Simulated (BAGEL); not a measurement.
**C3H4F2 (SMILES F/C=C/CF) at PBE0/def2-SVP (density fitting with qzvpp-jkfit)**

Aim: the energy change on altering one bond length of C3H4F2 at PBE0/def2-SVP (density fitting with qzvpp-jkfit), from 2 runs. 

The calculation is run with BAGEL 1.2.2.

1 further run of the same task is left out (set aside as unsound or not needed). Runs told in other sessions of the task aren't counted.

### Step 1. The system as given

C3H4F2: 9 atoms, total charge 0, spin state singlet. SMILES: `F/C=C/CF`. The coordinates come from a GFN2-xTB relaxation. This is one conformer, not always the lowest.

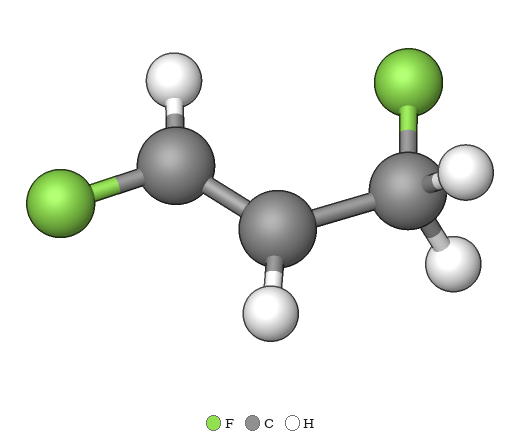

Viewed from a chosen angle; fluorine green, carbon grey, hydrogen white.

### Step 2. A single-point energy at PBE0/def2-SVP (density fitting with qzvpp-jkfit)

The input, input.json:

```json
{ "bagel" : [

{
  "title" : "molecule",
  "basis" : "svp",
  "df_basis" : "qzvpp-jkfit",
  "angstrom" : "true",
  "geometry" : [
    { "atom" : "F", "xyz" : [    0.106490,    1.712920,    1.897720 ] },
    { "atom" : "C", "xyz" : [    0.084330,    1.141770,    0.685890 ] },
    { "atom" : "C", "xyz" : [   -0.028420,   -0.164490,    0.541730 ] },
    { "atom" : "C", "xyz" : [   -0.056610,   -0.846930,   -0.785020 ] },
    { "atom" : "F", "xyz" : [    0.055160,    0.043280,   -1.820550 ] },
    { "atom" : "H", "xyz" : [    0.169070,    1.862730,   -0.113280 ] },
    { "atom" : "H", "xyz" : [   -0.107530,   -0.812160,    1.401370 ] },
    { "atom" : "H", "xyz" : [   -1.001940,   -1.385880,   -0.928350 ] },
    { "atom" : "H", "xyz" : [    0.779440,   -1.551250,   -0.879520 ] }
  ]
},
{
  "title" : "ks",
  "xc_func" : "pbe0"
},
{
  "title" : "print",
  "file" : "orbitals.molden",
  "orbitals" : "true"
}

]}
```

Command:

```console
$ BAGEL_NUM_THREADS=1 BAGEL input.json > input.out
```

What it wrote:

```text
* using 1 threads per process

  ===============================================================
  ===============================================================

  *** Geometry ***

  { "atom" : "F", "xyz" : [      0.201237,      3.236950,      3.586171 ] },
  { "atom" : "C", "xyz" : [      0.159361,      2.157633,      1.296144 ] },
  { "atom" : "C", "xyz" : [     -0.053706,     -0.310841,      1.023721 ] },
  { "atom" : "C", "xyz" : [     -0.106977,     -1.600466,     -1.483473 ] },
  { "atom" : "F", "xyz" : [      0.104237,      0.081787,     -3.440341 ] },
  { "atom" : "H", "xyz" : [      0.319496,      3.520050,     -0.214068 ] },
  { "atom" : "H", "xyz" : [     -0.203202,     -1.534760,      2.648206 ] },
  { "atom" : "H", "xyz" : [     -1.893392,     -2.618934,     -1.754327 ] },
  { "atom" : "H", "xyz" : [      1.472928,     -2.931438,     -1.662052 ] },

  Number of auxiliary basis functions:      451

  Since a DF basis is specified, we compute 2- and 3-index integrals:
    o Being stored without compression. Storage requirement is 0.029 GB

  Number of basis functions:       90
  Number of electrons      :       40

    * METHOD: MOLECULE                             0.20

  *** Kohn-Sham DFT ***

    * Removing 16882 points whose weight is below 1.00e-10
    * Grid points: 117272

  === Nuclear Repulsion ===
   168.0105793981

       - DIIS with orbital gradients will be used.

  === KS iteration (pbe0 / svp) ===
      0       -286.90229575          0.12327546           0.42
      1       -252.20804763          0.17766840           0.38
      2       -264.85184242          0.16267983           0.37
      3       -289.42924395          0.17414767           0.38
      4       -307.60720143          0.09546325           0.38
      5       -314.57394893          0.04464529           0.37
      6       -315.59058500          0.01845249           0.38
      7       -315.77672033          0.00623163           0.37
      8       -315.79067200          0.00399496           0.37
      9       -315.79490053          0.00278745           0.37
     10       -315.79889568          0.00021486           0.38
     11       -315.79891769          0.00008816           0.37
     12       -315.79892150          0.00003188           0.38
     13       -315.79892195          0.00001077           0.38
     14       -315.79892201          0.00000284           0.37
     15       -315.79892201          0.00000263           0.36
     16       -315.79892202          0.00000081           0.37
     17       -315.79892202          0.00000028           0.36
     18       -315.79892202          0.00000008           0.37
     19       -315.79892202          0.00000002           0.37
     20       -315.79892202          0.00000001           0.37
     21       -315.79892202          0.00000000           0.37
    * SCF iteration converged.

    * Permanent dipole moment:
           (    0.058575,     0.625687,     0.023279) a.u.

    * METHOD: KS                                   8.85

    * METHOD: PRINT                                0.01

  ===============================================================
```

Run time: 9.3 s. Hardware: 1 thread of Arm Neoverse V2, shared host; peak memory 0.48 GiB.

### Step 3. The distorted shape

The input, calc.json:

```json
{ "bagel" : [

{
  "title" : "molecule",
  "basis" : "svp",
  "df_basis" : "qzvpp-jkfit",
  "angstrom" : true,
  "geometry" : [
    { "atom" : "F", "xyz" : [    0.123405,    1.908887,    1.919347 ] },
    { "atom" : "C", "xyz" : [    0.101245,    1.337737,    0.707517 ] },
    { "atom" : "C", "xyz" : [   -0.028420,   -0.164490,    0.541730 ] },
    { "atom" : "C", "xyz" : [   -0.056610,   -0.846930,   -0.785020 ] },
    { "atom" : "F", "xyz" : [    0.055160,    0.043280,   -1.820550 ] },
    { "atom" : "H", "xyz" : [    0.185985,    2.058697,   -0.091653 ] },
    { "atom" : "H", "xyz" : [   -0.107530,   -0.812160,    1.401370 ] },
    { "atom" : "H", "xyz" : [   -1.001940,   -1.385880,   -0.928350 ] },
    { "atom" : "H", "xyz" : [    0.779440,   -1.551250,   -0.879520 ] }
  ]
},
{
  "title" : "ks",
  "xc_func" : "pbe0"
},
{
  "title" : "print",
  "file" : "orbitals.molden",
  "orbitals" : true
}

]}
```

Command:

```console
$ BAGEL_NUM_THREADS=1 BAGEL calc.json > calc.out
```

What it wrote:

```text
* using 1 threads per process

  ===============================================================
  ===============================================================

  *** Geometry ***

  { "atom" : "F", "xyz" : [      0.233202,      3.607274,      3.627040 ] },
  { "atom" : "C", "xyz" : [      0.191325,      2.527957,      1.337013 ] },
  { "atom" : "C", "xyz" : [     -0.053706,     -0.310841,      1.023721 ] },
  { "atom" : "C", "xyz" : [     -0.106977,     -1.600466,     -1.483473 ] },
  { "atom" : "F", "xyz" : [      0.104237,      0.081787,     -3.440341 ] },
  { "atom" : "H", "xyz" : [      0.351461,      3.890374,     -0.173199 ] },
  { "atom" : "H", "xyz" : [     -0.203202,     -1.534760,      2.648206 ] },
  { "atom" : "H", "xyz" : [     -1.893392,     -2.618934,     -1.754327 ] },
  { "atom" : "H", "xyz" : [      1.472928,     -2.931438,     -1.662052 ] },

  Number of auxiliary basis functions:      451

  Since a DF basis is specified, we compute 2- and 3-index integrals:
    o Being stored without compression. Storage requirement is 0.029 GB

  Number of basis functions:       90
  Number of electrons      :       40

    * METHOD: MOLECULE                             0.20

  *** Kohn-Sham DFT ***

    * Removing 16480 points whose weight is below 1.00e-10
    * Grid points: 117674

  === Nuclear Repulsion ===
   163.0547610564

       - DIIS with orbital gradients will be used.

  === KS iteration (pbe0 / svp) ===
      0       -287.97135774          0.12180326           0.39
      1       -267.43705793          0.16658601           0.37
      2       -276.70290565          0.19576480           0.38
      3       -305.83968834          0.11132586           0.39
      4       -306.59814450          0.10650077           0.37
      5       -315.28387745          0.02686335           0.37
      6       -315.51311818          0.02137590           0.38
      7       -315.70828091          0.01022161           0.37
      8       -315.76415108          0.00281040           0.38
      9       -315.76796862          0.00060364           0.38
     10       -315.76818227          0.00012444           0.38
     11       -315.76818747          0.00008795           0.38
     12       -315.76819119          0.00002610           0.38
     13       -315.76819138          0.00001786           0.38
     14       -315.76819155          0.00000582           0.38
     15       -315.76819156          0.00000292           0.38
     16       -315.76819157          0.00000054           0.38
     17       -315.76819157          0.00000028           0.38
     18       -315.76819157          0.00000009           0.37
     19       -315.76819157          0.00000002           0.37
     20       -315.76819157          0.00000000           0.38
    * SCF iteration converged.

    * Permanent dipole moment:
           (    0.053622,     0.565730,     0.003713) a.u.

    * METHOD: KS                                   8.55

    * METHOD: PRINT                                0.01

  ===============================================================
```

Wall time 9 s (1 thread of Arm Neoverse V2, shared host); peak memory 0.48 GiB.

### Step 4. Summary of results

Level: PBE0/def2-SVP (density fitting with qzvpp-jkfit).

| quantity | value |
| --- | --- |
| first shape: total energy | -315.79892 Eh |
| first shape: dipole moment | 1.60 D |
| first shape: HOMO energy | -7.44 eV |
| first shape: LUMO energy | 0.49 eV |
| first shape: HOMO–LUMO gap | 7.93 eV |
| distorted shape: total energy | -315.76819 Eh |
| distorted shape: dipole moment | 1.44 D |
| distorted shape: HOMO energy | -6.78 eV |
| distorted shape: LUMO energy | -0.58 eV |
| distorted shape: HOMO–LUMO gap | 6.20 eV |
| energy change with the C2–C3 bond stretched from 1.319 to 1.517 Å | 0.836 eV |

What this shows: With the C2–C3 bond stretched from 1.319 to 1.517 Å the energy rises by 0.84 eV (80.7 kJ/mol). The first shape isn't relaxed at this level, so the change isn't measured from a minimum.
